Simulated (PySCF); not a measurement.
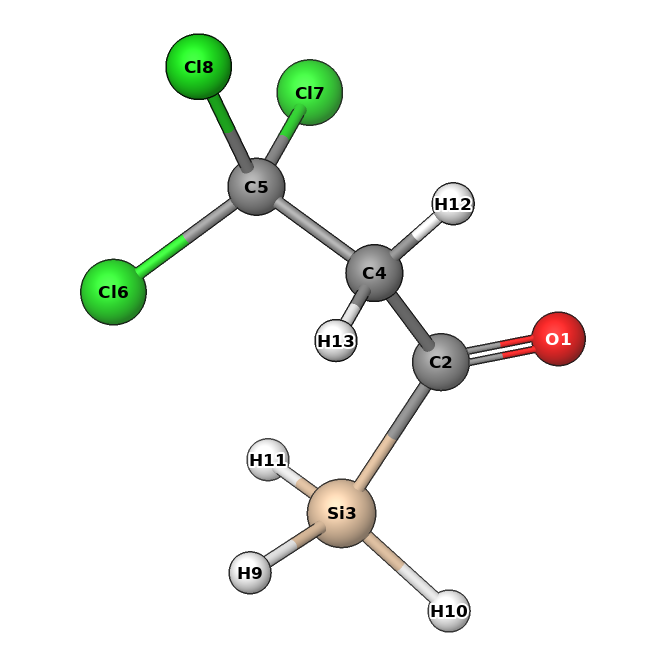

Computed geometry: GFN2-xTB optimisation. No frequency run is at hand to confirm it as a minimum. Method: B3LYP/pcJ-1 indirect spin-spin coupling, non-relativistic, gas phase (PySCF 2.14.0). Isotopes: 13C, 1H, 17O, 29Si.

Give the spin–spin coupling constants of these pairs, with the number of bonds between them: C2/Si3, Si3/H9, Si3/H10, Si3/H11, O1/Si3, Si3/C4, Si3/H12, Si3/H13, Si3/C5.

```
    pair  bonds apart  J (Hz)
 C2, Si3            1   −64.7
 Si3, H9            1  −217.3
Si3, H10            1  −220.6
Si3, H11            1  −233.9
 O1, Si3            2     6.3
 Si3, C4            2   −23.1
Si3, H12            3    −4.6
Si3, H13            3     0.7
 Si3, C5            3     1.1
```

The geometry is semi-empirical. Around Si such bond lengths and angles can be off by a tenth of an ångström or more and by several degrees, and values that hang on the shape move with them.

Cost: the B3LYP/pcJ-1 indirect spin-spin coupling run behind this (13 atoms in its input) took 2.7 min of wall time on one thread of Arm Neoverse N1, with a peak memory of 1.2 GiB. The host was shared, so the time is rough.
